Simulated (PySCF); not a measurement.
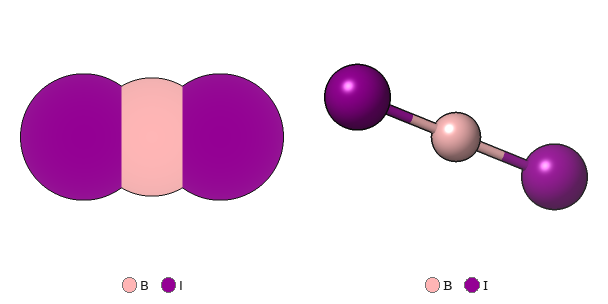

Both panels show the same species.

Charge +1, singlet. The computed structure is the end point of a PBE0/def2-TZVP with core potentials optimisation.

Identify the structure.

It has 3 atoms: 1 boron and 2 iodine (BI₂⁺). This geometry has D∞h symmetry. All atoms lie on one line. Coordination: 1 B linear.

The parts below concern this one geometry. Atoms keep their numbers from picture to picture.

Geometry

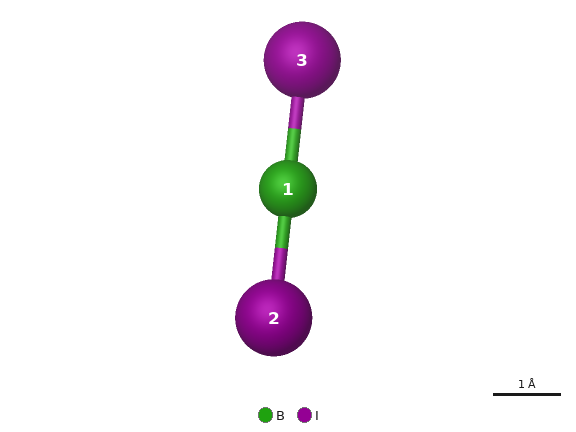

List the bonds and their lengths.

```tsv
bond	length (Å)
B1–I2	1.967
B1–I3	1.967
```

Thermal motion

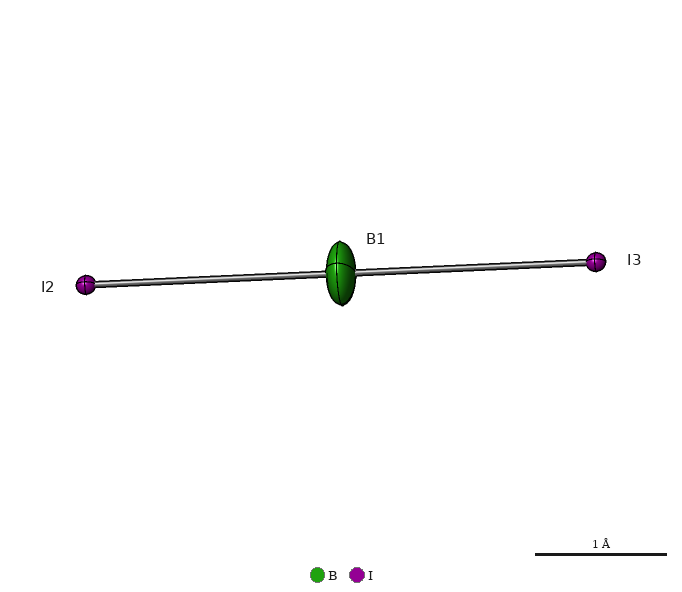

Displacement ellipsoids at the 50 % level, enlarged 2 times, from the internal vibrations of the free molecule (harmonic, no overall translation or rotation; no half-axis is drawn under 0.075 Å). Vibrations computed with RKS-based PBE0, B def2-TZVP, I def2-TZVP with ECP28; scalar-relativistic core potentials; density fitting (PySCF 2.14.0). Temperature: 0 K (zero-point motion alone).

Which atom has the largest mean-square displacement?

B1, with U_eq = 0.0047 Å².

List U_eq and the three principal root-mean-square amplitudes for each kind of atom.

```
  atom  U_eq (Å²)   rms amplitudes (Å)
    B1     0.0047  0.036, 0.080, 0.080
I2, I3    0.00010  0.003, 0.003, 0.017
```

Electronic properties

Method: RKS-based PBE0, B def2-TZVP, I def2-TZVP with ECP28; scalar-relativistic core potentials; density fitting (PySCF 2.14.0).

Give the mean static polarisability at this level.

71.7 bohr³.

Estimate the HOMO energy (Kohn–Sham orbital).

−13.74 eV.

What is the LUMO energy (Kohn–Sham orbital)?

−7.85 eV.

Give the ideal-gas entropy at 298 K (rigid rotor, harmonic) at this level.

282.9 J/(mol K).

Charges

The questions are on Mulliken charges. Method: RKS-based PBE0, B def2-TZVP, I def2-TZVP with ECP28; scalar-relativistic core potentials; density fitting (PySCF 2.14.0).

Give the Mulliken charges atom by atom.

| atom | value (e) |
| --- | --- |
| B1 | −0.10 |
| I2 | 0.55 |
| I3 | 0.55 |

Mulliken values depend strongly on the basis set and can even reverse the polarity of a bond.

Time and hardware: the PySCF run behind this (3 atoms in its input) took 15 s of wall time on 4 threads (processor not recorded).
